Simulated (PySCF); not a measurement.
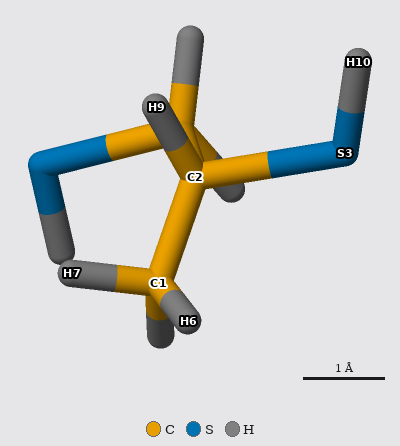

Figure 1. The structure (stick view, seen at a tilt; atoms are numbered from 1 in the order of the input). Bond lengths as drawn: C–C 1.40 to 1.54 Å, C–H 1.05 to 1.17 Å, C–S 1.84 to 1.89 Å and H–S 1.23 to 1.27 Å.

**Run report: C₃H₈S₂, NMR shielding calculation**

The run: NMR shielding calculation of C₃H₈S₂ (1,2-propanedithiol). Method and program: GIAO PBE0/pcSseg-1 NMR shielding, non-relativistic, IEF-PCM water (PySCF 2.14.0).

The geometry comes from this level: GFN2-xTB, MD frame at 9600 fs, 800 K. Figures and captions count atoms from 1; the log counts them from 0 in places.

Input:
```
{"job": {"kind": "nmr", "xc": "PBE0", "basis": "pcSseg-1", "pop": false, "solvent": "water"}, "charge": 0, "multiplicity": 1}
C      2.382951     6.030630    -0.399402
C      2.915187     5.541238     0.803986
S      4.240630     6.587655     1.644821
C      1.915965     5.433136     1.975939
S      0.380921     4.665747     1.305565
H      3.104907     6.339001    -1.091518
H      1.919272     5.143533    -0.853216
H      1.503953     6.734193    -0.273843
H      3.351865     4.455857     0.839358
H      5.108169     5.806583     2.156772
H      1.611462     6.531032     2.092406
H      2.299789     4.802205     2.838343
H     -0.222170     5.696367     0.997360
```

The first line tells a small driver script what to run in PySCF; the rest is the geometry in Å.

Hardware: 1 CPU thread, shared host.

Launch command:
```bash
OMP_NUM_THREADS=1 python <driver script> task.json out
```

Log:
```
coarse grid: 11472 points
cycle   1  E = -914.9297776578  dE =  4.792e-01  |g| = 2.953e-01  |ddm| = 3.196e+00
cycle   2  E = -914.9385737797  dE = -8.796e-03  |g| = 2.635e-01  |ddm| = 6.336e-01
cycle   3  E = -914.9554618688  dE = -1.689e-02  |g| = 2.977e-02  |ddm| = 2.616e-01
cycle   4  E = -914.9556186873  dE = -1.568e-04  |g| = 1.637e-02  |ddm| = 4.699e-02
cycle   5  E = -914.9556799369  dE = -6.125e-05  |g| = 3.938e-03  |ddm| = 1.795e-02
cycle   6  E = -914.9556832484  dE = -3.312e-06  |g| = 1.429e-03  |ddm| = 4.467e-03
final grid: 100096 points
cycle   7  E = -914.9896669403  dE = -2.945e-05  |g| = 6.663e-03  |ddm| = 3.230e-02
cycle   8  E = -914.9896608337  dE =  6.107e-06  |g| = 8.206e-03  |ddm| = 1.359e-02
cycle   9  E = -914.9896774368  dE = -1.660e-05  |g| = 9.132e-04  |ddm| = 7.709e-03
cycle  10  E = -914.9896776439  dE = -2.071e-07  |g| = 1.348e-04  |ddm| = 1.011e-03
cycle  11  E = -914.9896776480  dE = -4.086e-09  |g| = 4.758e-05  |ddm| = 1.622e-04
cycle  12  E = -914.9896776485  dE = -5.250e-10  |g| = 8.328e-06  |ddm| = 5.352e-05
```

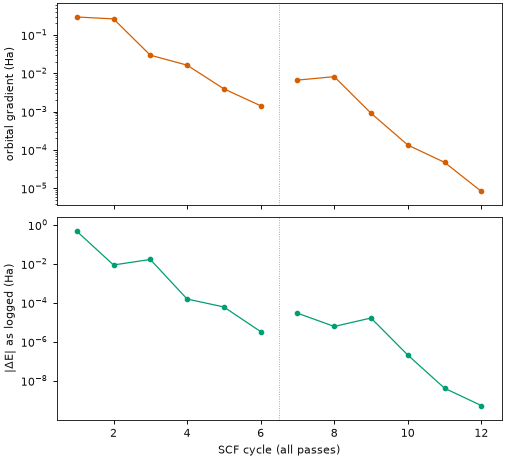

Figure 2. Convergence of the self-consistent field: orbital gradient and size of the energy change against the SCF cycle. The dotted line marks the change from a coarse to the final integration grid. The first 6 cycles use a coarse grid, the final grid takes over at cycle 7, and the field converges after 12 cycles in all.

```
converged SCF energy = -914.9896776485

GIAO shielding tensors (ppm)
atom      isotropic    diamagn.    paramagn.     s11        s22        s33       span
  0 C      170.190     262.518     -92.329    160.043    172.423    178.103     18.060
  1 C      139.617     245.632    -106.015    112.851    140.520    165.481     52.630
  2 S      559.286    1047.951    -488.665    361.041    446.215    870.604    509.563
  3 C      134.780     254.510    -119.730    102.850    140.430    161.061     58.210
  4 S      638.423    1064.438    -426.015    495.601    561.577    858.092    362.491
  5 H       31.112      30.961       0.151     25.623     29.306     38.406     12.782
  6 H       28.710      33.702      -4.993     22.920     28.030     35.179     12.258
  7 H       29.638      32.445      -2.807     25.023     28.921     34.971      9.949
  8 H       26.678      29.053      -2.375     22.658     25.704     31.673      9.015
  9 H       29.101      25.985       3.116     22.868     24.682     39.754     16.886
 10 H       27.335      32.760      -5.425     21.496     28.187     32.323     10.827
 11 H       27.115      29.826      -2.711     20.572     28.267     32.505     11.934
 12 H       31.271      40.414      -9.143     23.754     28.642     41.419     17.665
```

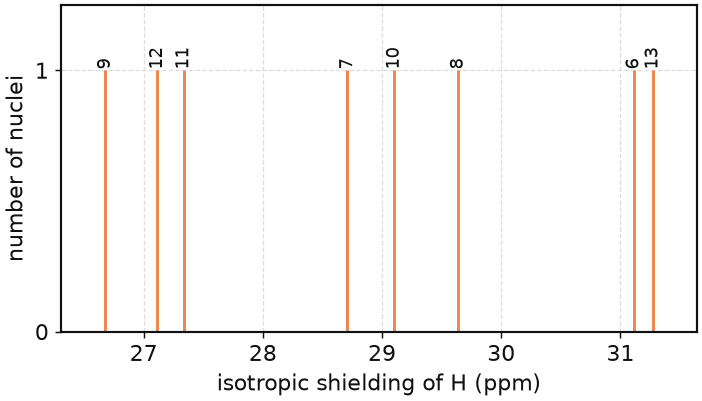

Figure 3. Isotropic shieldings of the hydrogen nuclei in this fixed geometry, labelled by atom number; shielding grows to the right, so chemical shift grows to the left. The least shielded is H9 (26.7 ppm), the most shielded H13 (31.3 ppm).

Key numbers:

```tsv
quantity	value
outcome	converged
total energy	−914.989678 hartree
HOMO	−6.66 eV
LUMO	0.67 eV
dipole moment	0.75 D
isotropic shielding, C	134.8 to 170.2 ppm
isotropic shielding, S	559.3 to 638.4 ppm
isotropic shielding, H	26.7 to 31.3 ppm
wall time	12 s
peak memory	0.81 GiB
```

Hardware used: one thread of Intel Xeon at 2.6 GHz. The machine was shared with other jobs.
